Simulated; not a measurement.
# Ti3P: a trial structure relaxed, part 2 of 3

Where does Ti3P go from the start given, AlF3 type (R-3c, No. 167)?

DFT PBE, scalar-relativistic, plane waves, PAW. The steps go on from the part before.

## (3) Rough relaxation on the coarse mesh

File input.yaml:

```yaml
crystal:
  lattice:
    - [2.8360808519, 1.6374120432, 4.7727946081]
    - [-2.8360808519, 1.6374120432, 4.7727946081]
    - [0.0, -3.2748240865, 4.7727946081]
  atoms:
    - { symbol: Ti, position: [0.1775, 0.3225, 0.75] }
    - { symbol: Ti, position: [0.75, 0.1775, 0.3225] }
    - { symbol: Ti, position: [0.3225, 0.75, 0.1775] }
    - { symbol: Ti, position: [0.8225, 0.6775, 0.25] }
    - { symbol: Ti, position: [0.25, 0.8225, 0.6775] }
    - { symbol: Ti, position: [0.6775, 0.25, 0.8225] }
    - { symbol: P, position: [0.5, 0.5, 0.5] }
    - { symbol: P, position: [0.0, 0.0, 0.0] }
basis:
  ecutwfc: 420
kpoints:
  mp_grid: { grid: [6, 6, 6] }
hamiltonian:
  xc: pbe
scf:
  occupations: { method: gaussian, width: 0.1 }
  lower_state_search: "off"
output:
  forces: true
  stress: true
  eigenvalues: true
relax:
  adjacent_minimum: "off"
  f_tol: 0.04
  max_steps: 70
  cell: { stress_tol: 0.4 }
```

Command:

```bash
$ dft run input.yaml --threads 1 --pin off --max-ram 2560MiB --backend cpu --events-out ev --progress --plain --runs-dir out
```

What it wrote:

```text
Warning: RAYON_NUM_THREADS=1 ignored (pool sized by the plan → 1); use --threads N
Engine: dft, x86_64-unknown-linux-gnu
Pseudopotentials: kind: paw
Pseudopotential: Ti, paw, valence charge 12, recommended cutoff 420 eV (normal), Ti.paw
Pseudopotential: P, paw, valence charge 5, recommended cutoff 420 eV (normal), P.paw
Functional definition: PBE
  parameter kappa = 0.804
  parameter beta = 0.06672455060314922
  exchange = pbe_x(kappa = kappa, mu = beta*pi^2/3)
  correlation = pbe_c(beta = beta)
Crystal: 8 atoms, lattice volume = 132.984 Å³
Basis set: ecut = 420 eV, 2655 PW (Γ), exchange–correlation on 80×80×80 points (8 copies of the dense FFT grid, shifted against one another)
Bands: 50, of which v1, the nominal top of the filled ones, is band 41 counted from 1 (40 counted from 0)
Symmetry: 12 space group operations
Space group: R-3c (ITA 167), of the structure as read, at distance tolerance 5.1e-5 Å
k-points: 32 of 216
Non-local potential: Ti, projectors of the file, l = 0: 3, l = 1: 2, l = 2: 3, l = 3: 1
Non-local potential: P, projectors of the file, l = 0: 2, l = 1: 2, l = 2: 2
PAW form: soft (Blöchl's): semilocal exchange-correlation on the pseudo side does not see the compensation charge
PAW one-centre angular grid: Ti, 590 points (default); XC on 64 Gauss nodes
PAW one-centre angular grid: P, 110 points (default); XC on 64 Gauss nodes
Initial density: superposition of atomic densities (neutral atoms: chi_scale 0, normalization atom), corrected by the library's trained network
Initial wavefunctions: pseudopotential atomic-orbital guess
Functional: x = pbe(κ = 0.804, μ = 0.2195149727645171), c = pbe(β = 0.06672455060314922)
SCF iter   1: F=—  HF=-16501.833536 eV  |F-HF|=—  |Δ(HF+E_count)|=         —  Δρ=1.04e-2  dr2=1.62e-1  ethr=1.77e-3  ⟨swp⟩=7.9  Hψ=7409  notcnv=0
preconditioner: auto → Kerker (q_TF=auto, 2.517 Å⁻¹)  [metal: Δε(μ)=0.022 eV  Ē_g=4.455 eV  σ=0.100 eV  W_gap=0.12  n_scr=26 (ndim 8)  ℏωp=18.8 eV  f_vac=0.000  D(μ)=7.87/eV (n_scr^D=64)]
SCF iter   2: F=—  HF=-16501.804484 eV  |F-HF|=—  |Δ(HF+E_count)|=   2.91e-2  Δρ=5.80e-3  dr2=6.26e-2  ethr=1.98e-4  ⟨swp⟩=2.0  Hψ=2282  notcnv=0  defer=42
SCF iter   3: F=—  HF=-16501.789731 eV  |F-HF|=—  |Δ(HF+E_count)|=   1.48e-2  Δρ=1.17e-3  dr2=4.84e-3  ethr=7.64e-5  ⟨swp⟩=2.0  Hψ=1967  notcnv=0  defer=42
SCF iter   4: F=—  HF=-16501.788631 eV  |F-HF|=—  |Δ(HF+E_count)|=   1.10e-3  Δρ=5.34e-4  dr2=5.66e-4  ethr=5.90e-6  ⟨swp⟩=2.0  Hψ=1855  notcnv=0  defer=42
SCF iter   5: F=—  HF=-16501.788537 eV  |F-HF|=—  |Δ(HF+E_count)|=   9.37e-5  Δρ=1.99e-4  dr2=7.01e-5  ethr=6.90e-7  ⟨swp⟩=2.0  Hψ=2029  notcnv=0  defer=42
SCF iter   6: F=—  HF=-16501.788546 eV  |F-HF|=—  |Δ(HF+E_count)|=   8.83e-6  Δρ=4.87e-5  dr2=3.56e-6  ethr=8.55e-8  ⟨swp⟩=2.0  Hψ=2053  notcnv=0  defer=56
SCF iter   7: F=—  HF=-16501.788548 eV  |F-HF|=—  |Δ(HF+E_count)|=   1.38e-6  Δρ=1.20e-5  dr2=1.79e-7  ethr=4.34e-9  ⟨swp⟩=2.0  Hψ=1941  notcnv=0  defer=57
SCF iter   8: F=-16501.788548 eV  HF=-16501.788548 eV  |F-HF|=4.71e-9  |Δ(HF+E_count)|=   8.27e-8  Δρ=2.87e-6  dr2=1.06e-8  ethr=1.22e-10  ⟨swp⟩=12.0  Hψ=6794  notcnv=0
SCF 1 converged in 8 iterations: F = -16501.788548 eV  dr2 = 1.06e-8
relax step   1: F+E_penalty+E_count = -16501.78854760 eV  Δ(F+E_penalty+E_count) = +0.000e0 eV  max|allowed force component| = 3.527e0 eV/Å  Δτ_max = 0.0000 Å  P = +49.336 GPa  Ω = 132.984 Å³  (8 SCF iters, dr2 threshold 1.00e-7 eV, accepted)
Crystal: 8 atoms, lattice volume = 151.120 Å³
Basis set: ecut = 420 eV, 2939 PW (Γ), exchange–correlation on 80×80×80 points (8 copies of the dense FFT grid, shifted against one another)
Initial density: handed on by an earlier stage of this run
Initial wavefunctions: those handed on with the density
iter 1 solved again at ethr=2.21e-3 eV; its pass at ethr=3.10e-3 eV (dr2=1.81e0 eV) is discarded
SCF iter   1: F=—  HF=-16508.148088 eV  |F-HF|=—  |Δ(HF+E_count)|=         —  Δρ=2.25e-2  dr2=1.81e0  ethr=2.21e-3  ⟨swp⟩=1.1  Hψ=10015  notcnv=0
preconditioner: auto → Kerker (q_TF=auto, 2.464 Å⁻¹)  [metal: Δε(μ)=0.011 eV  Ē_g=3.987 eV  σ=0.100 eV  W_gap=0.06  n_scr=32 (ndim 8)  ℏωp=17.6 eV  f_vac=0.000  D(μ)=8.80/eV (n_scr^D=76)]
SCF iter   2: F=—  HF=-16507.791531 eV  |F-HF|=—  |Δ(HF+E_count)|=   3.57e-1  Δρ=1.22e-2  dr2=6.05e-1  ethr=2.21e-3  ⟨swp⟩=2.2  Hψ=2106  notcnv=0
SCF iter   3: F=—  HF=-16507.630266 eV  |F-HF|=—  |Δ(HF+E_count)|=   1.61e-1  Δρ=2.53e-3  dr2=1.85e-2  ethr=7.38e-4  ⟨swp⟩=3.0  Hψ=2683  notcnv=0  defer=54
SCF iter   4: F=—  HF=-16507.625874 eV  |F-HF|=—  |Δ(HF+E_count)|=   4.39e-3  Δρ=9.41e-4  dr2=2.80e-3  ethr=2.26e-5  ⟨swp⟩=2.0  Hψ=2165  notcnv=0  defer=55
SCF iter   5: F=—  HF=-16507.625378 eV  |F-HF|=—  |Δ(HF+E_count)|=   4.96e-4  Δρ=3.79e-4  dr2=3.55e-4  ethr=3.41e-6  ⟨swp⟩=2.0  Hψ=1868  notcnv=0  defer=55
SCF iter   6: F=—  HF=-16507.625344 eV  |F-HF|=—  |Δ(HF+E_count)|=   3.38e-5  Δρ=1.48e-4  dr2=4.56e-5  ethr=4.33e-7  ⟨swp⟩=2.0  Hψ=2073  notcnv=0  defer=55
SCF iter   7: F=—  HF=-16507.625342 eV  |F-HF|=—  |Δ(HF+E_count)|=   2.37e-6  Δρ=3.76e-5  dr2=2.18e-6  ethr=5.56e-8  ⟨swp⟩=2.0  Hψ=2091  notcnv=0  defer=55
SCF iter   8: F=-16507.625343 eV  HF=-16507.625343 eV  |F-HF|=7.68e-8  |Δ(HF+E_count)|=   5.20e-7  Δρ=1.12e-5  dr2=2.25e-7  ethr=9.76e-10  ⟨swp⟩=14.4  Hψ=8287  notcnv=0
SCF 2 converged in 8 iterations: F = -16507.625343 eV  dr2 = 2.25e-7
relax step   2: F+E_penalty+E_count = -16507.62534257 eV  Δ(F+E_penalty+E_count) = -5.837e0 eV  max|allowed force component| = 2.376e0 eV/Å  Δτ_max = 0.1240 Å  P = +16.502 GPa  Ω = 151.120 Å³  energy of the carried Pulay correction = -2.722e-3 eV  (8 SCF iters, dr2 threshold 8.00e-7 eV, accepted)
Crystal: 8 atoms, lattice volume = 155.576 Å³
Basis set: ecut = 420 eV, 3065 PW (Γ), exchange–correlation on 80×80×80 points (8 copies of the dense FFT grid, shifted against one another)
iter 1 solved again at ethr=9.78e-4 eV; its pass at ethr=3.10e-3 eV (dr2=8.02e-1 eV) is discarded
SCF iter   1: F=—  HF=-16510.644644 eV  |F-HF|=—  |Δ(HF+E_count)|=         —  Δρ=1.72e-2  dr2=8.00e-1  ethr=9.78e-4  ⟨swp⟩=1.3  Hψ=10170  notcnv=0
preconditioner: auto → Kerker (q_TF=auto, 2.452 Å⁻¹)  [metal: Δε(μ)=0.021 eV  Ē_g=3.913 eV  σ=0.100 eV  W_gap=0.11  n_scr=44 (ndim 8)  ℏωp=17.4 eV  f_vac=0.000  D(μ)=9.19/eV (n_scr^D=100)]
SCF iter   2: F=—  HF=-16510.496088 eV  |F-HF|=—  |Δ(HF+E_count)|=   1.49e-1  Δρ=9.21e-3  dr2=2.54e-1  ethr=9.76e-4  ⟨swp⟩=2.4  Hψ=2289  notcnv=0
SCF iter   3: F=—  HF=-16510.433046 eV  |F-HF|=—  |Δ(HF+E_count)|=   6.30e-2  Δρ=1.68e-3  dr2=7.27e-3  ethr=3.10e-4  ⟨swp⟩=2.7  Hψ=2578  notcnv=0  defer=3
SCF iter   4: F=—  HF=-16510.431612 eV  |F-HF|=—  |Δ(HF+E_count)|=   1.43e-3  Δρ=6.37e-4  dr2=8.56e-4  ethr=8.87e-6  ⟨swp⟩=2.0  Hψ=2403  notcnv=0  defer=7
SCF iter   5: F=—  HF=-16510.431484 eV  |F-HF|=—  |Δ(HF+E_count)|=   1.28e-4  Δρ=2.33e-4  dr2=9.18e-5  ethr=1.04e-6  ⟨swp⟩=2.3  Hψ=2337  notcnv=0  defer=7
SCF iter   6: F=—  HF=-16510.431493 eV  |F-HF|=—  |Δ(HF+E_count)|=   8.82e-6  Δρ=7.00e-5  dr2=1.12e-5  ethr=1.12e-7  ⟨swp⟩=3.0  Hψ=3141  notcnv=0  defer=7
SCF iter   7: F=-16510.431491 eV  HF=-16510.431491 eV  |F-HF|=1.24e-7  |Δ(HF+E_count)|=   1.90e-6  Δρ=2.00e-5  dr2=7.46e-7  ethr=9.76e-10  ⟨swp⟩=12.5  Hψ=8849  notcnv=0
SCF 3 converged in 7 iterations: F = -16510.431491 eV  dr2 = 7.46e-7
relax step   3: F+E_penalty+E_count = -16510.43149059 eV  Δ(F+E_penalty+E_count) = -2.806e0 eV  max|allowed force component| = 1.521e0 eV/Å  Δτ_max = 0.1993 Å  P = +2.850 GPa  Ω = 155.576 Å³  energy of the carried Pulay correction = -3.339e-3 eV  (7 SCF iters, dr2 threshold 8.00e-7 eV, accepted)
[... 12 lines left out ...]
relax step   4: F+E_penalty+E_count = -16511.99340741 eV  Δ(F+E_penalty+E_count) = -1.562e0 eV  max|allowed force component| = 7.741e-1 eV/Å  Δτ_max = 0.1949 Å  P = -2.619 GPa  Ω = 151.986 Å³  energy of the carried Pulay correction = -2.844e-3 eV  (7 SCF iters, dr2 threshold 8.00e-7 eV, accepted)
[... 12 lines left out ...]
relax step   5: F+E_penalty+E_count = -16512.69230975 eV  Δ(F+E_penalty+E_count) = -6.989e-1 eV  max|allowed force component| = 1.487e-1 eV/Å  Δτ_max = 0.1971 Å  P = -0.871 GPa  Ω = 142.292 Å³  energy of the carried Pulay correction = -1.442e-3 eV  (7 SCF iters, dr2 threshold 8.00e-7 eV, accepted)
[... 11 lines left out ...]
relax step   6: F+E_penalty+E_count = -16512.70814908 eV  Δ(F+E_penalty+E_count) = -1.584e-2 eV  max|allowed force component| = 6.589e-3 eV/Å  Δτ_max = 0.0193 Å  P = -0.238 GPa  Ω = 141.920 Å³  energy of the carried Pulay correction = -1.386e-3 eV  (6 SCF iters, dr2 threshold 8.00e-7 eV, accepted)
[... 11 lines left out ...]
relax step   7: F+E_penalty+E_count = -16512.71583700 eV  Δ(F+E_penalty+E_count) = -7.688e-3 eV  max|allowed force component| = 1.663e-2 eV/Å  Δτ_max = 0.0045 Å  P = +0.239 GPa  Ω = 141.360 Å³  energy of the carried Pulay correction = -1.302e-3 eV  (6 SCF iters, dr2 threshold 8.00e-7 eV, accepted)
[... 12 lines left out ...]
relax step   8: F+E_penalty+E_count = -16512.73097038 eV  Δ(F+E_penalty+E_count) = -1.513e-2 eV  max|allowed force component| = 1.736e-2 eV/Å  Δτ_max = 0.0000 Å  P = +0.472 GPa  Ω = 141.360 Å³  stress off target by 5.87e-1 GPa  SCF on the basis re-selected at this cell (its energy is not comparable with the rows above)  (6 SCF iters)
[... 14 lines left out ...]
relax step   9: F+E_penalty+E_count = -16512.73238301 eV  Δ(F+E_penalty+E_count) = -1.413e-3 eV  max|allowed force component| = 1.972e-3 eV/Å  Δτ_max = 0.0052 Å  P = -0.010 GPa  Ω = 142.060 Å³  energy of the carried Pulay correction = -8.108e-5 eV  (6 SCF iters, dr2 threshold 8.00e-7 eV, accepted)
iter 1 solved again at ethr=4.07e-7 eV; its pass at ethr=3.10e-3 eV (dr2=3.34e-4 eV) is discarded
SCF iter   1: F=—  HF=-16512.732379 eV  |F-HF|=—  |Δ(HF+E_count)|=         —  Δρ=6.52e-5  dr2=1.32e-7  ethr=4.07e-7  ⟨swp⟩=4.4  Hψ=11541  notcnv=0
eigensolver tolerance schedule: the retry pair's looser diagonalisation over-reported the residual by 2529.76 of it (diagonalisation noise at 0.50 of the residual, at the tolerance the schedule requests for it); recorded, not acted on — ethr = c·dr2/N_el stays at c = 1.0e-1
preconditioner: auto → Kerker (q_TF=auto, 2.490 Å⁻¹)  [metal: Δε(μ)=0.009 eV  Ē_g=4.102 eV  σ=0.100 eV  W_gap=0.05  n_scr=34 (ndim 8)  ℏωp=18.2 eV  f_vac=0.000  D(μ)=8.66/eV (n_scr^D=88)]
SCF iter   2: F=—  HF=-16512.732453 eV  |F-HF|=—  |Δ(HF+E_count)|=   7.44e-5  Δρ=3.30e-5  dr2=3.42e-8  ethr=1.61e-10  ⟨swp⟩=3.5  Hψ=2952  notcnv=0
iter 3 did not close the SCF: its close was put off for the readings that it lacked (scf_convergence_deferred on its scf_iter line)
SCF iter   3: F=-16512.732458 eV  HF=-16512.732458 eV  |F-HF|=8.66e-10  |Δ(HF+E_count)|=   5.45e-6  Δρ=6.71e-7  dr2=3.59e-10  ethr=4.17e-11  ⟨swp⟩=1.5  Hψ=1674  notcnv=0
iter 4 did not close the SCF: its close was put off for the readings that it lacked (scf_convergence_deferred on its scf_iter line)
SCF iter   4: F=-16512.732458 eV  HF=-16512.732458 eV  |F-HF|=1.46e-11  |Δ(HF+E_count)|=  9.93e-10  Δρ=2.04e-7  dr2=5.95e-11  ethr=1.00e-12  ⟨swp⟩=2.1  Hψ=2077  notcnv=0
iter 5 did not close the SCF: its close was put off for the readings that it lacked (scf_convergence_deferred on its scf_iter line)
SCF iter   5: F=-16512.732458 eV  HF=-16512.732458 eV  |F-HF|=3.64e-12  |Δ(HF+E_count)|=  3.64e-12  Δρ=8.06e-8  dr2=1.12e-11  ethr=1.00e-12  ⟨swp⟩=1.1  Hψ=1602  notcnv=0
iter 6 did not close the SCF: its close was put off for the readings that it lacked (scf_convergence_deferred on its scf_iter line)
SCF iter   6: F=-16512.732458 eV  HF=-16512.732458 eV  |F-HF|=0.00e0  |Δ(HF+E_count)|=    0.00e0  Δρ=2.70e-8  dr2=1.02e-12  ethr=1.00e-12  ⟨swp⟩=1.2  Hψ=1606  notcnv=0
SCF iter   7: F=-16512.732458 eV  HF=-16512.732458 eV  |F-HF|=0.00e0  |Δ(HF+E_count)|=    0.00e0  Δρ=8.44e-9  dr2=7.63e-14  ethr=1.00e-12  ⟨swp⟩=4.7  Hψ=4465  notcnv=0
SCF 10 converged in 7 iterations: F = -16512.732458 eV  dr2 = 7.63e-14
relax step  10: F+E_penalty+E_count = -16512.73245841 eV  Δ(F+E_penalty+E_count) = -7.539e-5 eV  max|allowed force component| = 1.959e-3 eV/Å  Δτ_max = 0.0000 Å  P = -0.012 GPa  Ω = 142.060 Å³  stress off target by 3.38e-2 GPa  SCF on the basis re-selected at this cell (its energy is not comparable with the rows above)  (7 SCF iters)
basis re-selected at this cell: Δ(F+E_penalty+E_count) = -7.539e-5 eV, ΔP = -0.002 GPa vs the last step (what re-selecting the basis moved, of the pressure what is left beyond the Pulay correction that the steps carried, after the strain that the cell walked since its last selection, with what the two solves' SCF thresholds leave and, on support functions, any second-order correction that the steps lacked; it is no measure of the basis error at this ecutwfc). This SCF's stress stands 3.38e-2 GPa from its target on what of the cell is left free (relax.cell.stress_tol is 4.00e-1 GPa) and its largest allowed force component is 1.96e-3 eV/Å (relax.f_tol is 4.00e-2 eV/Å): within both
SCF converged after 7 iterations
Free energy (F): -16512.732458 eV
Harris-Foulkes:  -16512.732458 eV  (|F-HF|=0.00e0)
Internal energy: -16512.689155 eV  (E = F + TS)
E sigma→0 (E₀):  -16512.710807 eV
Entropy (-TS):   -0.043303 eV (-5.413 meV/atom)
Fermi energy:    11.536323 eV
--- Per-component energies (eV) ---
  E_band       = -1033.805576
  E_kinetic    = 1777.836882
  E_local      = -5586.701760  (includes V_loc(G=0)·N_el)
  E_nonlocal   = 117.041149
  E_hartree    = 2276.688161
  E_xc         = -710.040885
  E_vxc        = -856.116471  (∫ρ·V_xc dr)
  E_paw        = -7424.113935  (= ΣΔE_a)
  E_vpaw       = -1039.242464  (= ΣTr[D̂ρ^β])
  E_aug_tail   = 0.000756  (compensation charges beyond the density's cutoff)
  E_ewald      = -6963.399521
  E_smearing   = -0.043303  (= −TS)
  E_closure    = -0.000000  (closes the sum)
  Σ components = -16512.732458   (vs F -16512.732458, Δ=0.00e0)
--- Forces (eV/Å), atoms counted from 1 ---
  atom   1  Ti    -0.00195906     0.00000000    -0.00000000
  atom   2  Ti     0.00097953    -0.00169659    -0.00000000
  atom   3  Ti     0.00097953     0.00169659     0.00000000
  atom   4  Ti     0.00195906    -0.00000000     0.00000000
  atom   5  Ti    -0.00097953     0.00169659     0.00000000
  atom   6  Ti    -0.00097953    -0.00169659    -0.00000000
  atom   7  P     -0.00000000     0.00000000     0.00000000
  atom   8  P      0.00000000    -0.00000000     0.00000000
  max |Σ_I F_I| component: 1.39e-17 eV/Å
--- Stress (GPa, compression-positive) ---
       -0.033823       0.000000      -0.000000
        0.000000      -0.033823      -0.000000
       -0.000000      -0.000000       0.031327
  P = ⅓ Tr σ = -0.0121 GPa (-0.121 kbar)
--- Band table (eV; the first three rows and the last of 32) ---
  k-point 0: bands = ["-45.3130", "-45.2826", "-45.2603", "-45.2603", "-45.2565", "-45.2565", "-21.7135", "-21.6837", "-21.6837", "-21.6714", "-21.6483", "-21.6211", "-21.6211", "-21.5807", "-21.5573", "-21.5286", "-21.5286", "-21.4779", "-21.4779", "-21.4427", "-21.4208", "-21.4208", "-21.3954", "-21.3954", "0.1157", "1.3308", "6.7300", "7.3385", "7.3385", "8.2118", "8.2118", "8.3622", "8.7043", "10.4650", "10.4650", "10.7444", "10.7794", "10.8435", "11.1441", "11.1441", "11.7167", "11.9028", "11.9028", "12.2275", "12.2275", "12.2537", "12.4508", "12.8314", "12.8314", "12.8345"]
  k-point 1: bands = ["-45.3097", "-45.2819", "-45.2622", "-45.2608", "-45.2573", "-45.2572", "-21.7078", "-21.6984", "-21.6907", "-21.6675", "-21.6450", "-21.6360", "-21.5896", "-21.5553", "-21.5493", "-21.5338", "-21.5252", "-21.4790", "-21.4757", "-21.4439", "-21.4364", "-21.4283", "-21.4094", "-21.3985", "0.2119", "1.2596", "6.8740", "7.1504", "7.3431", "8.0352", "8.0540", "8.2511", "9.1868", "10.4007", "10.4409", "10.6293", "10.6934", "10.7140", "11.1715", "11.4072", "11.5874", "11.8993", "11.9446", "12.0789", "12.2968", "12.3416", "12.3932", "12.6914", "12.7465", "12.8613"]
  k-point 2: bands = ["-45.3010", "-45.2826", "-45.2652", "-45.2616", "-45.2596", "-45.2593", "-21.7156", "-21.7084", "-21.6796", "-21.6655", "-21.6307", "-21.6159", "-21.5849", "-21.5561", "-21.5308", "-21.5267", "-21.4970", "-21.4910", "-21.4736", "-21.4629", "-21.4561", "-21.4462", "-21.4216", "-21.4088", "0.4625", "1.0621", "6.9669", "7.1996", "7.3428", "7.7216", "7.7437", "8.0905", "9.8553", "10.2804", "10.3485", "10.5173", "10.6178", "10.6570", "11.0801", "11.2236", "11.7248", "11.7623", "11.8862", "12.0050", "12.2727", "12.5071", "12.6114", "12.8502", "13.0097", "13.0788"]
  k-point 31: bands = ["-45.2978", "-45.2978", "-45.2584", "-45.2584", "-45.2584", "-45.2584", "-21.6693", "-21.6693", "-21.6408", "-21.6408", "-21.6408", "-21.6408", "-21.6095", "-21.6095", "-21.5293", "-21.5293", "-21.5160", "-21.5160", "-21.5160", "-21.5160", "-21.4072", "-21.4072", "-21.4072", "-21.4072", "0.7156", "0.7156", "7.1158", "7.1158", "7.6925", "7.6925", "7.6925", "7.6925", "10.4126", "10.4126", "10.6602", "10.6602", "10.8382", "10.8382", "10.8382", "10.8382", "11.4099", "11.4099", "12.0907", "12.0907", "12.0907", "12.0907", "13.1939", "13.1939", "13.1939", "13.1939"]
--- Relaxed structure (8 steps of the walk, 8 accepted, 2 SCFs on fresh bases) ---
  F+E_penalty+E_count = -16512.73245841 eV   max|allowed force component| = 1.959e-3 eV/Å   (the final SCF, on the basis selected at the relaxed cell)
  cell:  # Å, volume = 142.0596 Å³
    - [2.7587879613724033, 1.5927869721166406, 5.388194956387587]
    - [-2.7587879613724033, 1.5927869721166406, 5.388194956387587]
    - [4.0617596346865095e-34, -3.185573944289729, 5.388194956370902]
  atoms:
    - { symbol: Ti, position: [0.056513644571992594, 0.44348635542800774, 0.7500000000000001] }
    - { symbol: Ti, position: [0.7500000000000002, 0.05651364457199254, 0.4434863554280075] }
    - { symbol: Ti, position: [0.44348635542800763, 0.75, 0.056513644571992594] }
    - { symbol: Ti, position: [0.9434863554280077, 0.5565136445719925, 0.24999999999999994] }
    - { symbol: Ti, position: [0.25, 0.9434863554280077, 0.5565136445719924] }
    - { symbol: Ti, position: [0.5565136445719927, 0.2500000000000002, 0.9434863554280075] }
    - { symbol: P, position: [0.5000000000000001, 0.5000000000000001, 0.5] }
    - { symbol: P, position: [1.676553207367723e-18, -1.6875889367604538e-18, 1.1035729387480962e-20] }
```

It took 2.4 min on 1 thread of Intel Xeon Platinum 8488C (Sapphire Rapids), shared host; peak memory 0.56 GiB.

Relaxation path:

```
step  E - E(step 1) (eV/cell)  largest force component (eV/Å)  pressure (GPa)  volume (Å³)
   1                   0.0000                          3.5271           49.34       132.98
   2                  -5.8368                          2.3760           16.50       151.12
   3                  -8.6429                          1.5208            2.85       155.58
   4                 -10.2049                          0.7741           -2.62       151.99
   5                 -10.9038                          0.1487           -0.87       142.29
   6                 -10.9196                          0.0066           -0.24       141.92
   7                 -10.9273                          0.0166            0.24       141.36
   8                 -10.9424                          0.0174            0.47       141.36
   9                 -10.9438                          0.0020           -0.01       142.06
  10                 -10.9439                          0.0020           -0.01       142.06
```

Step 1 is the start. Steps 8, 10 each repeat the geometry before them on a plane-wave basis chosen anew, so the energy can jump there without any move.

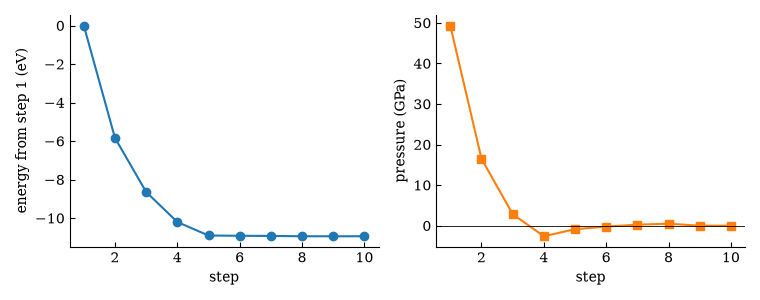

Energy and pressure along the relaxation.

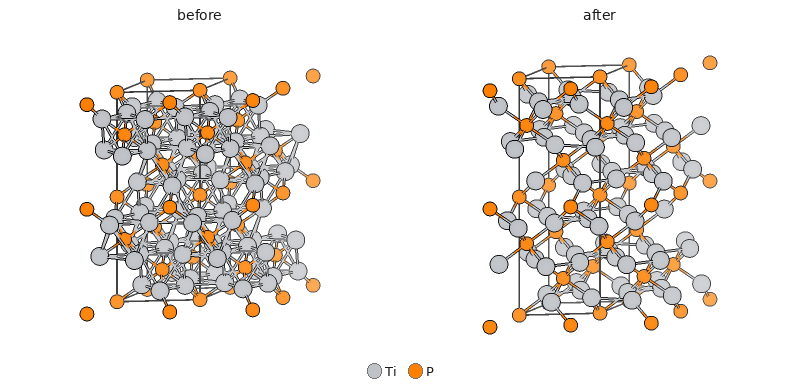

Before and after, at one scale.

Lengths and angles in the start's conventional setting:

|  | before | after | change |
| --- | --- | --- | --- |
| a (Å) | 5.672 | 5.518 | -2.7 % |
| b (Å) | 5.672 | 5.518 | -2.7 % |
| c (Å) | 14.318 | 16.165 | +12.9 % |
| volume (Å³/atom) | 16.62 | 17.76 | +6.8 % |
| shortest distance (Å) | 2.067 | 2.343 | +13.3 % |
| space group (0.01 Å) | R-3c | R-3c | same |

The run keeps the 12 symmetry operations of the start, so it could not have lowered the symmetry.

(Part 2 of 3 ends here.)
